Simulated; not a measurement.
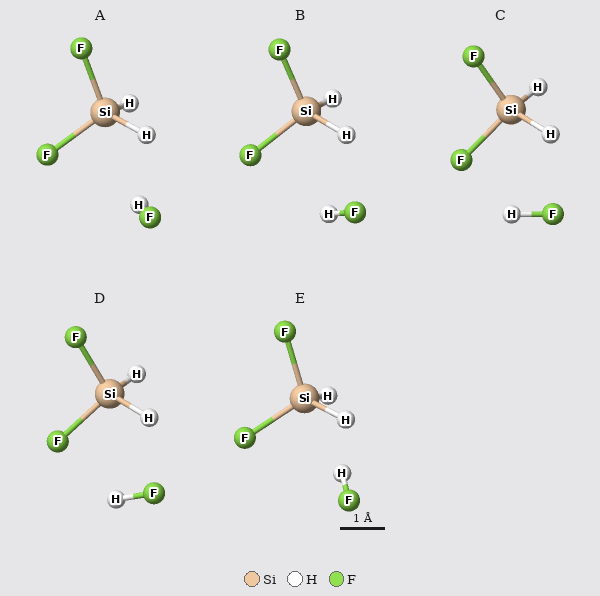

5 geometries from one relaxation of SiH$_{3}$F$_{3}$, in shuffled order. A ball-and-stick model, seen from a free direction.

The run was meant to prepare an end point of a later path (reaction) calculation, from a guessed geometry; whether the relaxed structure still is that end point isn't judged here.

The calculation used RKS BLYP-D4/def2-SVP. Settings: no spin polarisation; force threshold 0.03 eV/Å; at most 50 steps.

Order the frames from highest to lowest energy.

Answer. E, A, B, D, C. They are steps 0, 4, 8, 12, 16, at +4.91 kcal/mol, +3.87 kcal/mol, +3.20 kcal/mol, +1.33 kcal/mol relative to the last. The atom that moves furthest after the best rigid fit is an H atom (1.08 Å). Largest moves by element: H 1.08 Å, F 0.63 Å, Si 0.22 Å. Some distances before and after: F–Si 1.628 → 1.658 Å, F–H 0.931 → 0.946 Å, H–Si 1.474 → 1.484 Å. Among the angles between lasting bonds that change: H–Si–F 111.0° → 108.8°. Over 13 accepted moves (16 points after the start) the energy falls by 4.91 kcal/mol. Largest force component: 0.39 eV/Å at the start, 0.0078 eV/Å at the end. The line search rejected the trial steps at points 2, 6, 11 of the run, counted from 0.

The BLYP-D4/def2-SVP relaxation behind this (7 atoms in its input) took 13 s of wall time on one thread of AMD EPYC 9R45 (Zen 5), with a peak memory of 0.14 GiB. The command was `dft run input.yaml --threads 1 --pin off --max-ram 2048MiB --backend cpu --events-out ev --progress --plain --runs-dir out`. The host was shared, so the time is rough. The program was a development build.
